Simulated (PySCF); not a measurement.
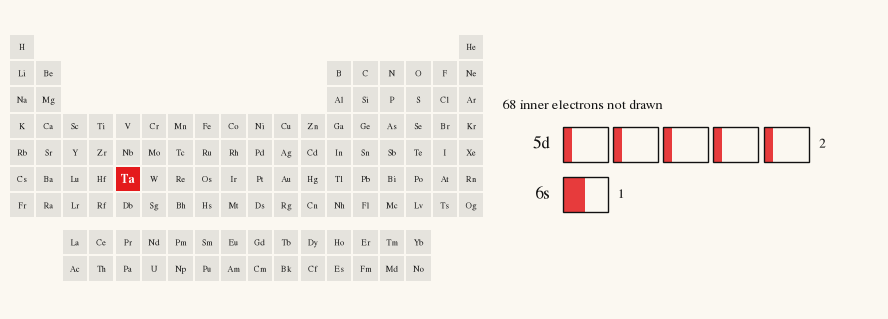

Fig. 1: Left, the place of tantalum in the periodic table; right, the outer shells of the nominal configuration: a box for each of the 2l + 1 orbitals, shaded by the share of the shell that is filled, with the electron count at the right.

# Ta²⁺: atomic calculation

- system: Ta²⁺, configuration 1s2 2s2 2p6 3s2 3p6 3d10 4s2 4p6 4d10 4f14 5s2 5p6 5d2 6s1, multiplicity 4.
- method: unrestricted B3LYP, x2c-QZVPPall, spin-free X2C-1e, Gaussian nucleus (PySCF)

Input:
```python
from pyscf import gto, scf, dft, mp, cc
import basis_set_exchange as bse
mol = gto.M(atom="Ta 0 0 0", charge=2, spin=3, symmetry="D2h",
            basis=gto.basis.parse(bse.get_basis("x2c-QZVPPall", elements=["Ta"], fmt="nwchem")),
            nucmod="G")
mf = dft.UKS(mol, xc="B3LYP").sfx2c1e()
mf.irrep_nelec = {'Ag': (11, 9), 'B1g': (3, 2), 'B2g': (2, 2), 'B3g': (2, 2), 'Au': (1, 1), 'B1u': (6, 6), 'B2u': (6, 6), 'B3u': (6, 6)}
mf.kernel()
```

The script is an equivalent of what the driver set up; the driver started from orbitals of its own, so the log can be shorter than this script's would be, and it computed the properties (radii, ⟨L²⟩, response) afterwards. It held the occupations shell by shell, which the script's counts by irreducible representation don't always enforce.

Hardware: 1 CPU thread, shared host.

The program's output (extracts):
```
damping factor = 0
level_shift factor = 0
DIIS = <class 'pyscf.scf.diis.CDIIS'>
diis_start_cycle = 1
diis_space = 10
diis_damp = 0
SCF conv_tol = 1e-09
SCF conv_tol_grad = None
number electrons alpha = 37  beta = 34
XC functionals = B3LYP
    P. J. Stephens, F. J. Devlin, C. F. Chabalowski, and M. J. Frisch.,  J. Phys. Chem. 98, 11623 (1994)
cycle= 1 E= -15604.8425699731  delta_E= -0.038  |g|= 0.327  |ddm|= 0.826
cycle= 2 E= -15604.8348796307  delta_E= 0.00769  |g|= 0.485  |ddm|= 1.18
cycle= 3 E= -15604.8507043011  delta_E= -0.0158  |g|= 0.0164  |ddm|= 0.638
cycle= 4 E= -15604.8507268862  delta_E= -2.26e-05  |g|= 0.000998  |ddm|= 0.0242
cycle= 5 E= -15604.8507269933  delta_E= -1.07e-07  |g|= 0.000103  |ddm|= 0.00169
cycle= 6 E= -15604.8507269954  delta_E= -2.09e-09  |g|= 2.23e-05  |ddm|= 0.000141
cycle= 7 E= -15604.8507269955  delta_E= -6.91e-11  |g|= 9.9e-07  |ddm|= 3.84e-05
converged SCF energy = -15604.8507269955  <S^2> = 3.7510886  2S+1 = 4.0005443
```

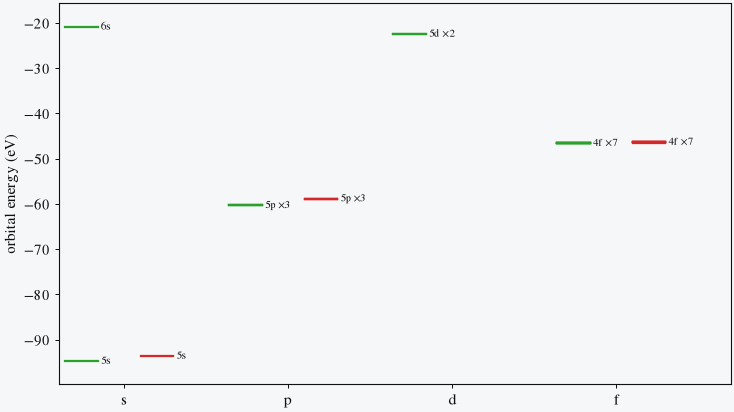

Fig. 2: Orbital energies of the mean field, from the top down to −94.8 eV, by angular momentum, α spin at the left of each column and β at the right; ×n counts the orbitals under one label. The highest filled orbital is 6s α at −20.9 eV, the lowest empty one d α at −19.4 eV.

Key numbers:

```tsv
quantity	value
outcome	converged
total energy	−15604.8507 hartree
⟨S²⟩	3.751
⟨L²⟩	12.01
SCF iterations	7
CPU time	12 s (integrals apart)
```

Notes:

This is not the ground configuration of the species.
